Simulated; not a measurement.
System: MgH2Rh2, space group P4/mmm, 5 atoms in the cell.

```cif
data_structure
_symmetry_space_group_name_H-M 'P4/mmm'
_symmetry_Int_Tables_number 123
_cell_length_a 3.7632
_cell_length_b 3.7632
_cell_length_c 4.9419
_cell_angle_alpha 90.000
_cell_angle_beta 90.000
_cell_angle_gamma 90.000
_cell_volume 69.98
loop_
_atom_site_label
_atom_site_type_symbol
_atom_site_symmetry_multiplicity
_atom_site_Wyckoff_symbol
_atom_site_fract_x
_atom_site_fract_y
_atom_site_fract_z
_atom_site_occupancy
Mg1 Mg 1 b 0.00000 0.00000 0.50000 1
H1 H 2 f 0.00000 0.50000 0.00000 1
Rh1 Rh 1 a 0.00000 0.00000 0.00000 1
Rh2 Rh 1 c 0.50000 0.50000 0.00000 1
```

Method: DFT PBE, scalar-relativistic, plane waves, PAW, no spin polarisation, 10×10×8 k mesh, Gaussian smearing of 0.1 eV.

Predict the main features of the band structure and density of states. The path is Γ–X–M–Γ–Z–R–A–Z|X–R|M–A.

A metal: 3 bands cross the Fermi level along this path. Bands cross the Fermi level on Γ–X, X–M, M–Γ, Γ–Z, Z–R, R–A and A–Z, and not on X–R and M–A. At A the nearest levels lie 0.47 eV below and 0.12 eV above the Fermi level. The density of states at the Fermi level isn't well fixed here: it changes fast, and within 0.3 eV it runs from 1.8 to 6.3 per eV and cell.

The structure is an invented one, so it need not be a known or stable phase.

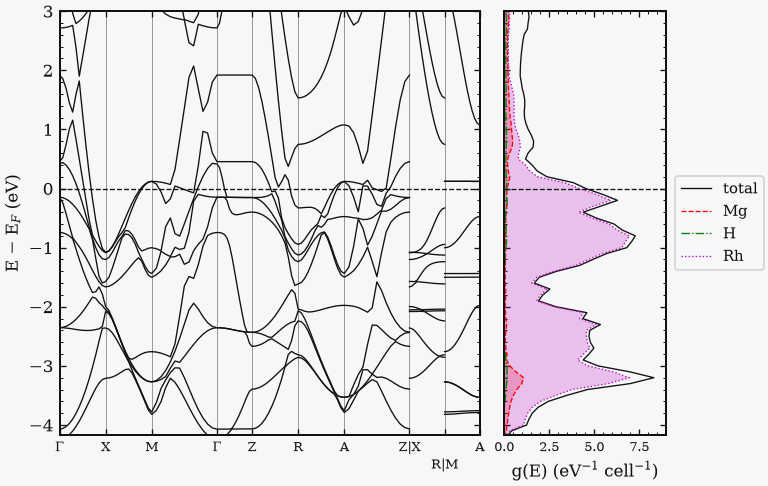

Band structure and density of states. Energies are counted from the Fermi level. The partial curves are projected on Löwdin-orthogonalised atomic shells.

Run time: the PBE single point behind this (5 atoms in its input) took 1.9 min of wall time on one thread of Intel Xeon at 2.7 GHz, with a peak memory of 0.54 GiB. The command was `dft run input.yaml --threads 1 --pin off --max-ram 2560MiB --backend cpu --events-out ev --progress --plain --runs-dir out`. The host was shared, so the time is rough. The program was a development build.
